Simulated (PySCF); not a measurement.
# C$_{2}$H$_{4}$O$_{2}$Si: excited-state calculation

The run: excited-state calculation of C$_{2}$H$_{4}$O$_{2}$Si. Method and program: TDDFT PBE0/def2-SVPD, vertical, gas phase, core orbitals frozen in the response (PySCF 2.14.0).

The geometry comes from this level: GFN2-xTB.

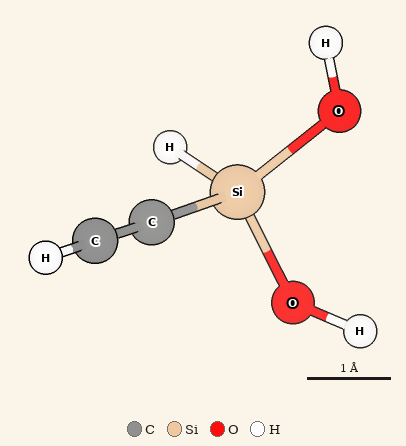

Figure 1. The input geometry (ball-and-stick view, seen at a tilt). Bond lengths as drawn: C–C 1.20 Å, C–H 1.05 Å, C–Si 1.86 Å, H–O 0.95 Å, H–Si 1.45 Å and O–Si 1.62 to 1.63 Å.

Input
```
{"job": {"kind": "uv", "xc": "PBE0", "basis": "def2-SVPD", "nstates": 6, "ntriplets": 2}, "charge": 0, "multiplicity": 1}
C      2.356368    -0.187734    -0.155316
C      1.157654    -0.127860    -0.212395
Si    -0.698505    -0.058630    -0.319073
O     -1.243646     1.453799    -0.498105
O     -1.330427    -0.616999     1.080678
H      3.406731    -0.232455    -0.105042
H     -1.179136    -0.771061    -1.491800
H     -1.363911     2.021030     0.258727
H     -1.091567    -1.474098     1.417145
```

The first line tells a small driver script what to run in PySCF; the rest is the geometry in Å.

Launched with:
```bash
OMP_NUM_THREADS=1 python <driver script> task.json out
```

What the program printed
```
coarse grid: 8448 points
cycle   1  E = -517.7165531368  dE =  6.369e-01  |g| = 9.190e-01  |ddm| = 7.653e+00
cycle   2  E = -517.5110249726  dE =  2.055e-01  |g| = 1.379e+00  |ddm| = 2.675e+00
cycle   3  E = -517.8772277229  dE = -3.662e-01  |g| = 1.121e-01  |ddm| = 1.338e+00
cycle   4  E = -517.8799305004  dE = -2.703e-03  |g| = 4.678e-02  |ddm| = 2.218e-01
cycle   5  E = -517.8803096665  dE = -3.792e-04  |g| = 2.953e-02  |ddm| = 9.290e-02
cycle   6  E = -517.8805302797  dE = -2.206e-04  |g| = 3.774e-03  |ddm| = 3.664e-02
cycle   7  E = -517.8805336910  dE = -3.411e-06  |g| = 1.077e-03  |ddm| = 7.289e-03
final grid: 78248 points
cycle   8  E = -517.9601285224  dE = -1.572e-05  |g| = 6.800e-03  |ddm| = 4.731e-02
cycle   9  E = -517.9601176987  dE =  1.082e-05  |g| = 1.020e-02  |ddm| = 1.802e-02
cycle  10  E = -517.9601380488  dE = -2.035e-05  |g| = 5.552e-04  |ddm| = 9.672e-03
cycle  11  E = -517.9601381202  dE = -7.138e-08  |g| = 1.996e-04  |ddm| = 1.092e-03
cycle  12  E = -517.9601381254  dE = -5.248e-09  |g| = 1.443e-04  |ddm| = 3.927e-04
cycle  13  E = -517.9601381308  dE = -5.366e-09  |g| = 1.826e-05  |ddm| = 1.795e-04
cycle  14  E = -517.9601381309  dE = -5.400e-11  |g| = 9.333e-06  |ddm| = 2.675e-05
```

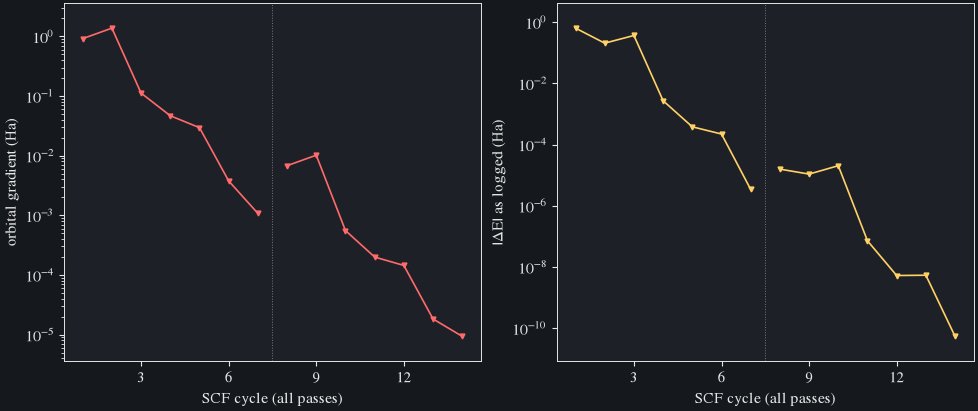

Figure 2. Convergence of the self-consistent field: orbital gradient and size of the energy change against the SCF cycle. The dotted line marks the change from a coarse to the final integration grid. The first 7 cycles use a coarse grid, the final grid takes over at cycle 8, and the field converges after 14 cycles in all.

```
converged SCF energy = -517.9601381309

Static polarisability (au): isotropic 53.265, principal 44.629 46.219 68.948

Singlet excitations
state   eV       nm        f      main configurations
  1   6.1485    201.6   0.00015   H->L 0.41, H-1->L 0.27, H->L+1 0.17
  2   6.4054    193.6   0.00056   H-1->L 0.46, H->L+1 0.41
  3   6.4298    192.8   0.00084   H-1->L+1 0.53, H->L 0.27, H->L+1 0.09
  4   7.4513    166.4   0.00235   H-2->L 0.94
  5   7.6209    162.7   0.00101   H-2->L+1 0.93
  6   7.7808    159.3   0.10123   H->L+2 0.59, H->L+1 0.20

Triplet excitations (Tamm-Dancoff, eV): 4.9798 5.4667
```

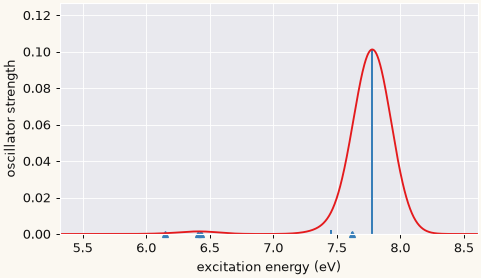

Figure 3. Computed excitations as sticks (degenerate states added up, dark ones marked on the axis), with a Gaussian envelope of 0.35 eV full width at half maximum, scaled to the tallest. Of the 6 states the lowest lies at 6.15 eV (f = 0.000); the strongest line is at 7.78 eV, or 159 nm (f = 0.101).

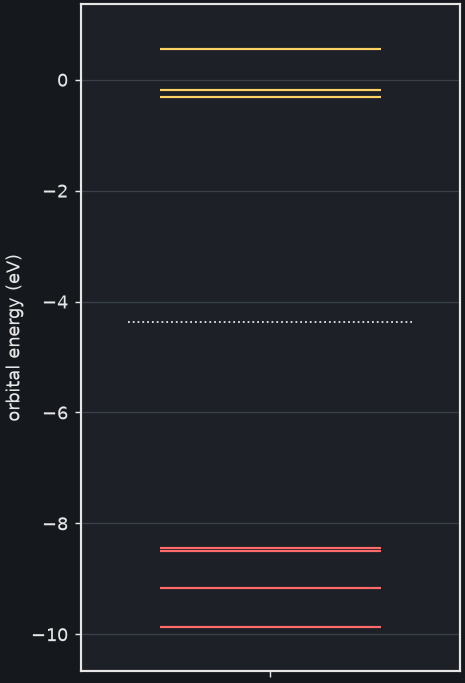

Figure 4. Orbital energies near the frontier; the dotted line parts filled from empty levels, and levels within 0.02 eV of each other stand side by side. Highest filled −8.45 eV, lowest empty −0.30 eV, 8.15 eV apart.

Results in brief

| quantity | value |
| --- | --- |
| outcome | converged |
| total energy | −517.960138 hartree |
| HOMO | −8.45 eV |
| LUMO | −0.30 eV |
| dipole moment | 1.88 D |
| mean polarisability | 53.27 a.u. |
| lowest singlet excitation | 6.15 eV |
| hardware | 1 CPU thread, shared host |
| wall time | 7.8 s |
| peak memory | 0.58 GiB |

Hardware used: one thread of Arm Neoverse V2. The machine was shared with other jobs.
